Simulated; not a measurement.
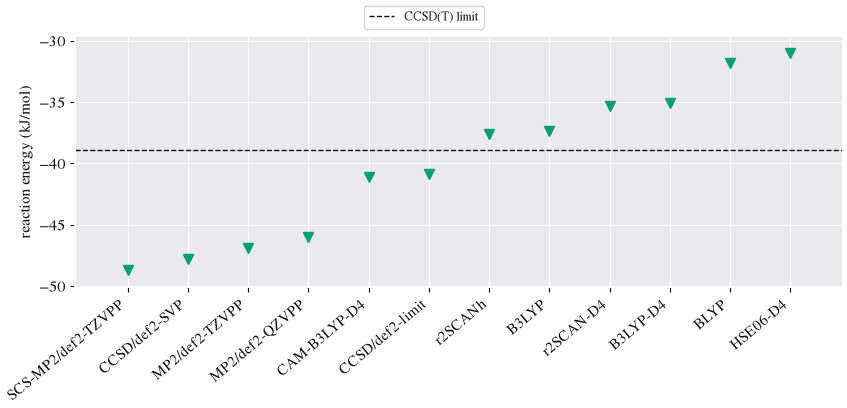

Electronic reaction energy of CH₇BGaNO (C[BH][Ga]([NH2])[OH]) + NH₃ (N) → GaN₂H₅O ([NH2][Ga]([NH2])[OH]) + CH₅B (BC) (SMILES in brackets) at several levels (functionals in def2-TZVPP unless a basis is named), isolated molecules at PBE0-D4 triple-zeta geometries, minima by their frequencies, no zero-point or thermal terms. The line is frozen-core CCSD(T) at the basis limit (MP2 extrapolated from triple and quadruple zeta, plus CCSD(T) less MP2 in a smaller set). No dispersion term is added to r2SCANh, B3LYP and BLYP. The distance of SCS-MP2/def2-TZVPP, CCSD/def2-SVP, MP2/def2-TZVPP and MP2/def2-QZVPP to the limit includes basis error.

What range do the values span, the line included?

From −48.7 kJ/mol (SCS-MP2/def2-TZVPP) to −31.0 kJ/mol (HSE06-D4).

Which level comes closest to the line (CCSD(T) limit), and which misses most?

Closest r2SCANh (−37.6 kJ/mol), against −38.9 kJ/mol; farthest SCS-MP2/def2-TZVPP (−48.7 kJ/mol).

Caveats: no scalar relativity up to krypton; outer-core shells are correlated without core-valence functions, which makes the correlated values less sure; one conformer of each flexible molecule.
